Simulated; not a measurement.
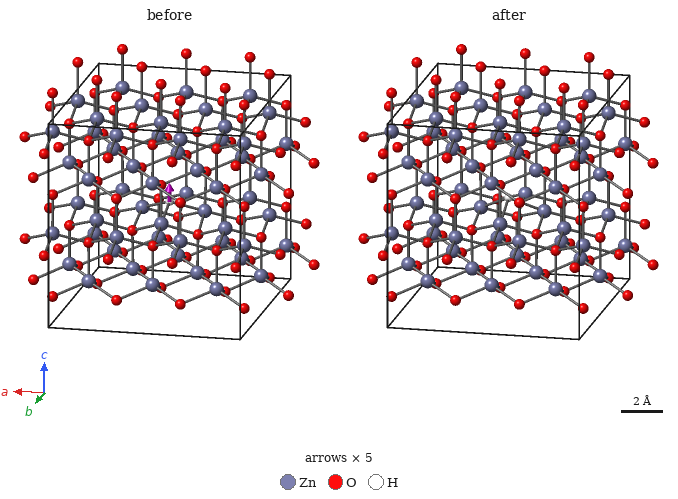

The structure of a defect cell of composition Zn48O48H before (left) and after (right) a relaxation, at one scale. The purple arrows give the displacements, 5 times their true length.

The picture is a ball-and-stick view of the cell of the calculation (origin shifted), seen from a free direction.

The calculation used DFT, HSE06, PAW, plane waves. Settings: plane-wave cutoff 420 eV; k-point mesh 1 × 1 × 1; mesh shifted by (0.25, 0.25, 0.25); collinear spin; atoms relaxed in a fixed cell; force threshold 0.03 eV/Å; at most 80 steps.

Summarise the run.

Answer. After 3 geometry steps the energy has fallen by 36.5 meV per cell of the calculation. The largest force component goes from 0.21 to 0.01 eV/Å. The H atom moves most: 0.19 Å along +c. By element the largest moves are H 0.19 Å, Zn 0.04 Å, O 0.03 Å. The lattice vectors keep their values. Near-neighbour distances that change, for instance: H–Zn 1.923 → 2.029 Å, O–Zn 1.996 → 1.986 Å, O–Zn 1.963 → 1.970 Å, O–Zn 2.000 → 2.005 Å. Bond angles that change, for instance: Zn–O–Zn 104.1° → 107.5°, Zn–O–Zn 104.2° → 107.5°.

Run time: the HSE06 relaxation behind this (97 atoms in its input) took 3.1 min of wall time on one NVIDIA GB300 GPU, with 8 threads of Arm Neoverse V2. Command: `dft run in.yaml --threads 8 --pin off --max-ram 118750MiB --runs-dir r --events-out ev --progress --plain --backend cuda --devices 0,`. The host was shared with other jobs. The program was a development build.
